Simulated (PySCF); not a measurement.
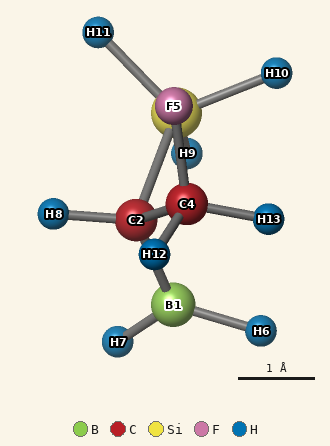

The input geometry (ball-and-stick view, seen at an oblique angle; atoms are numbered from 1 in the order of the input).

C$_{2}$H$_{8}$BFSi: NMR shielding calculation

- system: C$_{2}$H$_{8}$BFSi
- method: GIAO PBE0/IGLO-III NMR shielding, non-relativistic, gas phase (PySCF 2.14.0)

The geometry comes from this level: PBE0-D3(BJ)/def2-SVP. Figures and captions count atoms from 1; the log counts them from 0 in places.

The input:
```
{"job": {"kind": "nmr", "xc": "PBE0", "basis": "IGLO-III", "pop": true}, "charge": 0, "multiplicity": 1}
B      0.012216     1.588824     0.033161
C     -0.422603     0.168772     0.424414
Si     1.356738    -0.574978     0.252626
C     -1.359440    -0.599389    -0.475176
F     -1.224851    -1.961680    -0.287185
H      0.083218     1.901893    -1.136763
H      0.367373     2.380276     0.873845
H     -0.681210     0.049933     1.488795
H      2.375566     0.519250     0.346449
H      1.493562    -1.218630    -1.082341
H      1.601265    -1.543914     1.356035
H     -2.409588    -0.338584    -0.260099
H     -1.157470    -0.376094    -1.536461
```

The first line tells a small driver script what to run in PySCF; the rest is the geometry in Å.

Run as:
```bash
OMP_NUM_THREADS=1 python <driver script> task.json out
```

The program's output:
```
coarse grid: 10928 points
cycle   1  E = -494.8658079477  dE =  1.602e-01  |g| = 5.146e-01  |ddm| = 2.281e+00
cycle   2  E = -494.8384111747  dE =  2.740e-02  |g| = 6.854e-01  |ddm| = 7.278e-01
cycle   3  E = -494.9115533411  dE = -7.314e-02  |g| = 6.960e-02  |ddm| = 4.393e-01
cycle   4  E = -494.9121001992  dE = -5.469e-04  |g| = 3.325e-02  |ddm| = 5.246e-02
cycle   5  E = -494.9123459014  dE = -2.457e-04  |g| = 7.045e-03  |ddm| = 2.389e-02
cycle   6  E = -494.9123564846  dE = -1.058e-05  |g| = 1.924e-03  |ddm| = 5.086e-03
cycle   7  E = -494.9123574679  dE = -9.833e-07  |g| = 2.633e-04  |ddm| = 1.598e-03
final grid: 100136 points
cycle   8  E = -494.9200804520  dE = -7.931e-05  |g| = 6.838e-03  |ddm| = 4.756e-02
cycle   9  E = -494.9200722593  dE =  8.193e-06  |g| = 9.383e-03  |ddm| = 8.422e-03
cycle  10  E = -494.9200903857  dE = -1.813e-05  |g| = 9.511e-04  |ddm| = 4.686e-03
cycle  11  E = -494.9200905082  dE = -1.226e-07  |g| = 3.494e-04  |ddm| = 7.898e-04
cycle  12  E = -494.9200905294  dE = -2.115e-08  |g| = 7.965e-05  |ddm| = 2.520e-04
cycle  13  E = -494.9200905307  dE = -1.351e-09  |g| = 2.194e-05  |ddm| = 5.937e-05
cycle  14  E = -494.9200905309  dE = -1.172e-10  |g| = 3.124e-06  |ddm| = 1.643e-05
```

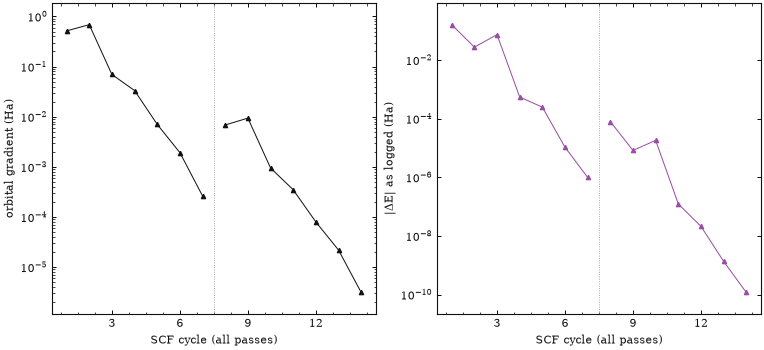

Convergence of the self-consistent field: orbital gradient and size of the energy change against the SCF cycle. The dotted line marks the change from a coarse to the final integration grid. The first 7 cycles use a coarse grid, the final grid takes over at cycle 8, and the field converges after 14 cycles in all.

```
converged SCF energy = -494.9200905309

GIAO shielding tensors (ppm)
atom      isotropic    diamagn.    paramagn.     s11        s22        s33       span
  0 B       34.489     193.519    -159.030    -30.666      3.238    130.893    161.559
  1 C      138.348     253.385    -115.037     93.286    152.666    169.091     75.805
  2 Si     448.481     889.608    -441.127    387.641    448.658    509.144    121.503
  3 C       94.835     243.783    -148.948     55.403     80.973    148.130     92.727
  4 F      390.933     464.782     -73.849    348.336    368.886    455.578    107.242
  5 H       24.960      30.097      -5.138     19.350     26.932     28.597      9.247
  6 H       24.827      29.430      -4.602     20.066     26.286     28.130      8.064
  7 H       27.923      30.043      -2.119     24.847     27.187     31.736      6.890
  8 H       27.797      29.391      -1.594     24.522     26.231     32.638      8.116
  9 H       27.730      30.116      -2.386     24.348     26.034     32.808      8.459
 10 H       27.433      29.344      -1.910     24.283     25.260     32.757      8.474
 11 H       26.397      27.854      -1.458     22.145     26.858     30.188      8.043
 12 H       26.529      29.516      -2.987     22.712     26.194     30.681      7.970
```

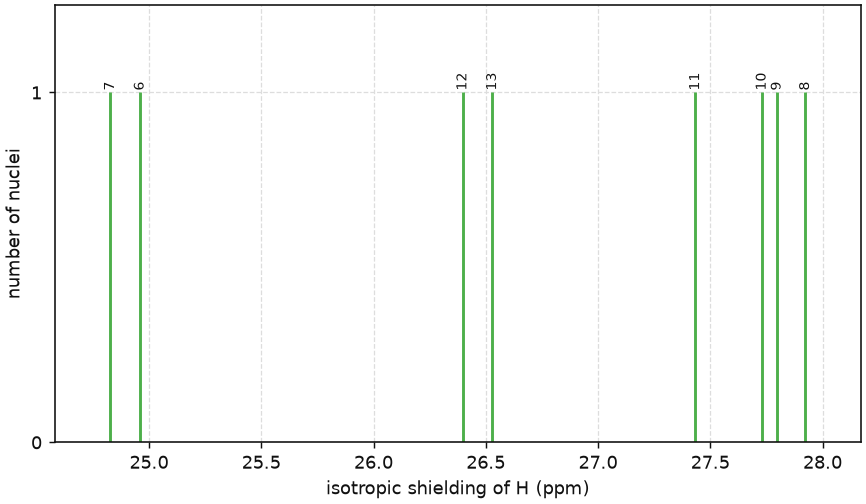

Isotropic shieldings of the hydrogen nuclei in this fixed geometry, labelled by atom number; shielding grows to the right, so chemical shift grows to the left. The least shielded is H7 (24.8 ppm), the most shielded H8 (27.9 ppm).

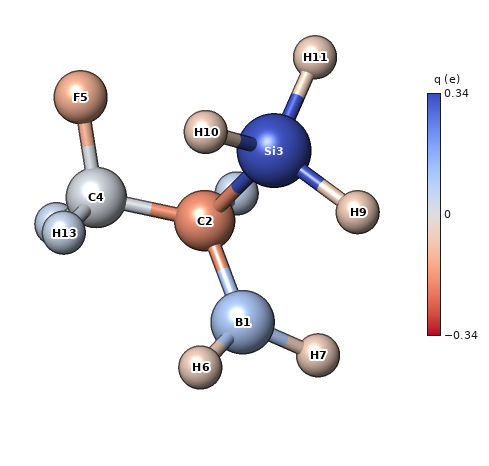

Hirshfeld charges, as the colour of each atom (ball-and-stick view, seen at a tilt; atoms are numbered from 1 in the order of the input). By element: B +0.10, C −0.18 to +0.02, Si +0.33, F −0.12 and H −0.06 to +0.05 e.

Results in brief:

| quantity | value |
| --- | --- |
| outcome | converged |
| total energy | −494.920091 hartree |
| HOMO | −8.80 eV |
| LUMO | −1.42 eV |
| dipole moment | 0.76 D |
| isotropic shielding, B | 34.5 ppm |
| isotropic shielding, C | 94.8 to 138.3 ppm |
| isotropic shielding, Si | 448.5 ppm |
| isotropic shielding, F | 390.9 ppm |
| isotropic shielding, H | 24.8 to 27.9 ppm |
| hardware | 1 CPU thread, shared host |
| wall time | 33 s |
| peak memory | 1 GiB |

Hardware used: one thread of Arm Neoverse V1. The machine was shared with other jobs.
